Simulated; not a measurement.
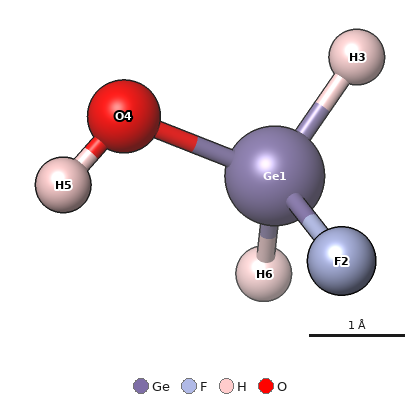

**Figure 1.** The starting structure (ball-and-stick view, seen at a tilt; atoms are numbered from 1 in the order of the input). Sticks mark near contacts. Bond lengths as drawn: F–Ge 1.76 Å, Ge–H 1.54 to 1.55 Å, Ge–O 1.78 Å and H–O 0.98 Å.

# Nudged elastic band, with input and output: GeH$_{3}$OF

- system: GeH$_{3}$OF
- method: RKS PBE-D4/def2-SVP

It belongs to a series of runs on one base structure; here: band between the two ends. Figures and captions count atoms from 1; the log counts them from 0 in places.

Input
```yaml
crystal:
  periodic: [false, false, false]
  atoms:
    - { symbol: Ge, position_ang: [0.231621, -0.054881, 0.039369] }
    - { symbol: F, position_ang: [0.16109, 0.046982, 1.796597] }
    - { symbol: H, position_ang: [1.698791, 0.122093, -0.396175] }
    - { symbol: O, position_ang: [-0.627797, 1.355494, -0.63501] }
    - { symbol: H, position_ang: [-1.583601, 1.321276, -0.442419] }
    - { symbol: H, position_ang: [-0.459303, -1.397864, -0.316263] }
basis:
  gaussian: { orbitals: def2-SVP }
hamiltonian:
  xc: pbe
  dispersion: d4
neb:
  order_check: false
  images: 5
  f_tol: 0.05
  max_iterations: 60
  final_atoms:
    - { symbol: Ge, position_ang: [0.08330648, -0.24935681, -0.87814279] }
    - { symbol: F, position_ang: [1.10082825, 0.00411953, 1.38941578] }
    - { symbol: H, position_ang: [1.87182321, 0.32746476, 0.95785053] }
    - { symbol: O, position_ang: [-0.85398463, 1.30763976, -0.82642047] }
    - { symbol: H, position_ang: [-1.7194293, 1.19749398, -0.38938341] }
    - { symbol: H, position_ang: [-1.06174301, -1.19426121, -0.20722065] }
  initial_path:
    images:
      - { positions_ang: [[0.231621, -0.054881, 0.039369], [0.16109, 0.046982, 1.796597], [1.698791, 0.122093, -0.396175], [-0.627797, 1.355494, -0.63501], [-1.583601, 1.321276, -0.442419], [-0.459303, -1.397864, -0.316263]] }
      - { positions_ang: [[0.15447903, -0.03656556, 0.0264106], [0.46932093, 0.03386129, 1.70948677], [1.6993239, 0.08257147, -0.1256879], [-0.69783154, 1.38401071, -0.62027272], [-1.65458972, 1.28367129, -0.56408908], [-0.54990159, -1.35444919, -0.37974867]] }
      - { positions_ang: [[0.07733705, -0.01825013, 0.0134522], [0.77755186, 0.02074057, 1.62237655], [1.69985679, 0.04304994, 0.14479919], [-0.76786608, 1.41252742, -0.60553544], [-1.72557845, 1.24606657, -0.68575916], [-0.64050018, -1.31103438, -0.44323434]] }
      - { positions_ang: [[0.00019508, 6.531e-05, 0.0004938], [1.08578279, 0.00761986, 1.53526632], [1.70038969, 0.00352841, 0.41528629], [-0.83790062, 1.44104412, -0.59079816], [-1.79656717, 1.20846186, -0.80742923], [-0.73109877, -1.26761956, -0.50672002]] }
      - { positions_ang: [[0.02789888, -0.0830754, -0.29238506], [1.09079794, 0.00645308, 1.48664948], [1.75753419, 0.11150719, 0.59614104], [-0.84326196, 1.396576, -0.66933893], [-1.77085455, 1.2048059, -0.66808063], [-0.84131351, -1.24316678, -0.40688689]] }
      - { positions_ang: [[0.05560268, -0.1662161, -0.58526392], [1.0958131, 0.0052863, 1.43803263], [1.8146787, 0.21948597, 0.77699578], [-0.84862329, 1.35210788, -0.7478797], [-1.74514192, 1.20114994, -0.52873202], [-0.95152826, -1.218714, -0.30705377]] }
      - { positions_ang: [[0.08330648, -0.24935681, -0.87814279], [1.10082825, 0.00411953, 1.38941578], [1.87182321, 0.32746476, 0.95785053], [-0.85398463, 1.30763976, -0.82642047], [-1.7194293, 1.19749398, -0.38938341], [-1.06174301, -1.19426121, -0.20722065]] }
```

Machine: 1 thread of Arm Neoverse V2, 24 GiB of memory available, shared host.

Launch command:
```bash
dft run input.yaml --threads 1 --pin off --max-ram 2048MiB --backend cpu --events-out ev --progress --plain --runs-dir out
```

Log
```
Engine: dft, aarch64-unknown-linux-gnu
Functional definition: PBE
  parameter kappa = 0.804
  parameter beta = 0.06672455060314922
  exchange = pbe_x(kappa = kappa, mu = beta*pi^2/3)
  correlation = pbe_c(beta = beta)
816 factors; their error is unknown
mean field evaluation 1: about -61301.2395 eV, gradient 6.5e1 eV
mean field evaluation 2: about -61254.6523 eV, gradient 1.6e2 eV
mean field evaluation 4: about -61307.5480 eV, gradient 1.8e1 eV
mean field evaluation 8: about -61308.0525 eV, gradient 2.2e-1 eV
mean field evaluation 16: about -61308.0045 eV, gradient 6.3e-5 eV
mean field -61308.00446529 eV, -2253.0276080416 hartree, gradient 6.3e-5 eV, S^2 0.000000; 0 other end points of the search recorded, 0 dependent functions left out
the calculation of the forces begins
reference -61308.00449441 eV, -2253.0276091117 hartree; 26, 26 occupied and 49, 49 virtual orbitals, 816 factors
816 factors; their error is unknown
mean field evaluation 32: about -61306.4857 eV, gradient 7.2e-6 eV
mean field -61306.48567934 eV, -2252.9717936872 hartree, gradient 7.1e-6 eV, S^2 0.000000; 0 other end points of the search recorded, 0 dependent functions left out
[... from here on the field's lines of each further geometry are left out, up to the last ...]
NEB iter   1: max|band force component| = 4.399e0 eV/Å  barrier→ = 3.4645 eV  barrier← = 1.9483 eV  Δτ_max = 0.1934 Å  (178 SCF iters)
NEB iter   2: max|band force component| = 2.181e0 eV/Å  barrier→ = 2.3300 eV  barrier← = 0.8138 eV  Δτ_max = 0.1738 Å  (156 SCF iters)
NEB iter   3: max|band force component| = 8.395e-1 eV/Å  barrier→ = 2.0277 eV  barrier← = 0.5115 eV  Δτ_max = 0.1606 Å  (150 SCF iters)
NEB iter   4: max|band force component| = 1.372e0 eV/Å  barrier→ = 2.0069 eV  barrier← = 0.4907 eV  CI = image 3  Δτ_max = 0.1372 Å  (143 SCF iters)
NEB iter   5: max|band force component| = 9.499e-1 eV/Å  barrier→ = 2.2285 eV  barrier← = 0.7123 eV  CI = image 3  Δτ_max = 0.0978 Å  (145 SCF iters)
NEB iter   6: max|band force component| = 5.418e-1 eV/Å  barrier→ = 2.2167 eV  barrier← = 0.7005 eV  CI = image 3  Δτ_max = 0.0246 Å  (127 SCF iters)
NEB iter   7: max|band force component| = 1.898e-1 eV/Å  barrier→ = 2.2140 eV  barrier← = 0.6978 eV  CI = image 3  Δτ_max = 0.0160 Å  (130 SCF iters)
NEB iter   8: max|band force component| = 6.070e-2 eV/Å  barrier→ = 2.2131 eV  barrier← = 0.6969 eV  CI = image 3  Δτ_max = 0.0091 Å  (129 SCF iters)
the calculation of the forces begins
reference -61306.46701173 eV, -2252.9711076653 hartree; 26, 26 occupied and 49, 49 virtual orbitals, 816 factors
816 factors; their error is unknown
mean field evaluation 448: about -61305.1973 eV, gradient 1.8e1 eV
mean field -61305.79312663 eV, -2252.9463428445 hartree, gradient 1.9e-5 eV, S^2 0.000000; 1 other end points of the search recorded, 0 dependent functions left out
the calculation of the forces begins
reference -61305.79315492 eV, -2252.9463438843 hartree; 26, 26 occupied and 49, 49 virtual orbitals, 816 factors
NEB iter   9: max|band force component| = 2.616e-2 eV/Å  barrier→ = 2.2127 eV  barrier← = 0.6965 eV  CI = image 3  Δτ_max = 0.0000 Å  (261 SCF iters)
```

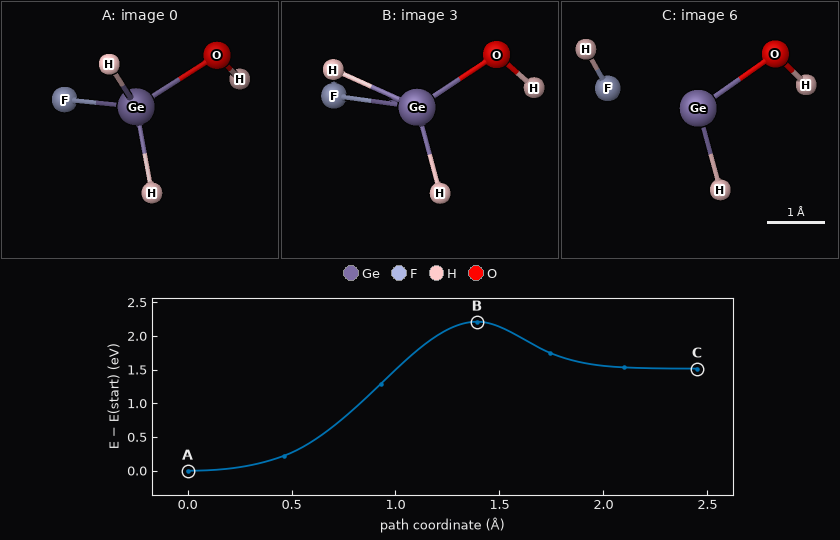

**Figure 2.** Images of the last band (counted from 0; ball-and-stick, seen at a tilt) above the energy along the path; the line is a cubic interpolation that uses the forces. The highest image is number 3, 2.213 eV above the start and 0.696 eV above the end (the climbing image); the end lies 1.516 eV above the start. The path is 2.45 Å long. The band converged in 9 iterations.

```
Total energy: -61305.86768132 eV, -2252.9490826790 hartree
Atom 0 at     0.232030    -0.058664    -0.396404 Å, force     0.006908     0.017105     0.010228 eV/Å
Atom 1 at     0.868654     0.013259     1.552528 Å, force     0.001095    -0.004500    -0.011185 eV/Å
Atom 2 at     1.610551     0.109007     0.452164 Å, force     0.002692    -0.000885     0.005105 eV/Å
Atom 3 at    -0.781249     1.403524    -0.621151 Å, force    -0.013914    -0.016523    -0.002742 eV/Å
Atom 4 at    -1.733566     1.198205    -0.552768 Å, force     0.007441     0.013733    -0.002337 eV/Å
Atom 5 at    -0.775620    -1.272232    -0.388269 Å, force    -0.004223    -0.008930     0.000932 eV/Å
Dipole moment:    -0.252187    -0.207672    -0.309176 e Å
this run last wrote the band of iteration 9 to [file]
```

The last band as extended XYZ (Å, eV, eV/Å)
```
6
Properties=species:S:1:pos:R:3:forces:R:3 image=0 energy=-61308.08033
Ge    0.2316   -0.0549    0.0394    0.0068  -0.0089   0.0166
F     0.1611    0.0470    1.7966   -0.0043   0.0049  -0.0201
H     1.6988    0.1221   -0.3962    0.0035  -0.0002  -0.0014
O    -0.6278    1.3555   -0.6350   -0.0105  -0.0012   0.0064
H    -1.5836    1.3213   -0.4424    0.0082  -0.0045  -0.0003
H    -0.4593   -1.3979   -0.3163   -0.0037   0.0100  -0.0013
6
Properties=species:S:1:pos:R:3:forces:R:3 image=1 energy=-61307.85775
Ge    0.2250   -0.0339    0.0051    0.0111   0.0427   0.4319
F     0.4252    0.0134    1.7552   -0.6427  -0.0179   0.3486
H     1.7389    0.1106   -0.1723    0.0751   0.0071  -0.9073
O    -0.6871    1.3848   -0.5992    0.1496  -0.0273   0.1056
H    -1.6472    1.2000   -0.5794    0.1349   0.0161  -0.0107
H    -0.6340   -1.2817   -0.3634    0.2720  -0.0208   0.0319
6
Properties=species:S:1:pos:R:3:forces:R:3 image=2 energy=-61306.79340
Ge    0.2223   -0.0459   -0.1542   -0.0410   0.1419   1.5877
F     0.6551    0.0107    1.6323   -1.3998  -0.1124   0.4889
H     1.7118    0.1115    0.1526    0.6686   0.0450  -1.9650
O    -0.7417    1.3922   -0.6290    0.2098  -0.0734   0.0460
H    -1.6997    1.1969   -0.5712    0.1838  -0.0018  -0.0524
H    -0.7270   -1.2723   -0.3845    0.3785   0.0008  -0.1052
6
Properties=species:S:1:pos:R:3:forces:R:3 image=3 energy=-61305.86765
Ge    0.2320   -0.0587   -0.3964    0.0069   0.0171   0.0102
F     0.8687    0.0133    1.5525    0.0011  -0.0045  -0.0112
H     1.6106    0.1090    0.4522    0.0027  -0.0009   0.0051
O    -0.7812    1.4035   -0.6212   -0.0139  -0.0165  -0.0027
H    -1.7336    1.1982   -0.5528    0.0074   0.0137  -0.0023
H    -0.7756   -1.2722   -0.3883   -0.0042  -0.0089   0.0009
6
Properties=species:S:1:pos:R:3:forces:R:3 image=4 energy=-61306.33240
Ge    0.2088   -0.0926   -0.6004   -0.0533  -0.0791  -0.8341
F     1.0338    0.0458    1.5007    0.5718   0.0340  -0.1474
H     1.5988    0.1090    0.6583   -0.0676   0.0260   0.9364
O    -0.8109    1.3899   -0.6523   -0.1128  -0.0257  -0.0784
H    -1.7586    1.2029   -0.5249   -0.1052   0.0096   0.0843
H    -0.8511   -1.2619   -0.3353   -0.2329   0.0352   0.0392
6
Properties=species:S:1:pos:R:3:forces:R:3 image=5 energy=-61306.54563
Ge    0.1480   -0.1542   -0.7638   -0.0159  -0.0142  -0.0925
F     1.1246    0.0582    1.5064    0.0169  -0.0159   0.0350
H     1.7622    0.1600    0.8088    0.0857   0.0271   0.0729
O    -0.8598    1.3500   -0.7672   -0.0251  -0.0246  -0.0334
H    -1.7731    1.1903   -0.4631   -0.0134  -0.0052   0.0249
H    -0.9811   -1.2112   -0.2751   -0.0482   0.0328  -0.0069
6
Properties=species:S:1:pos:R:3:forces:R:3 image=6 energy=-61306.56412
Ge    0.0833   -0.2494   -0.8781   -0.0003  -0.0020  -0.0017
F     1.1008    0.0041    1.3894    0.0029   0.0009  -0.0012
H     1.8718    0.3275    0.9579   -0.0024   0.0000   0.0022
O    -0.8540    1.3076   -0.8264    0.0008   0.0014   0.0000
H    -1.7194    1.1975   -0.3894   -0.0005  -0.0007   0.0007
H    -1.0617   -1.1943   -0.2072   -0.0005   0.0003   0.0000
```

Summary

```tsv
quantity	value
outcome	converged
highest image above the start	2.213 eV
highest image above the end	0.697 eV
wall time	73 s
peak memory	0.14 GiB
```

Remarks

Whether the highest image is a saddle point, and of what order, was not checked.
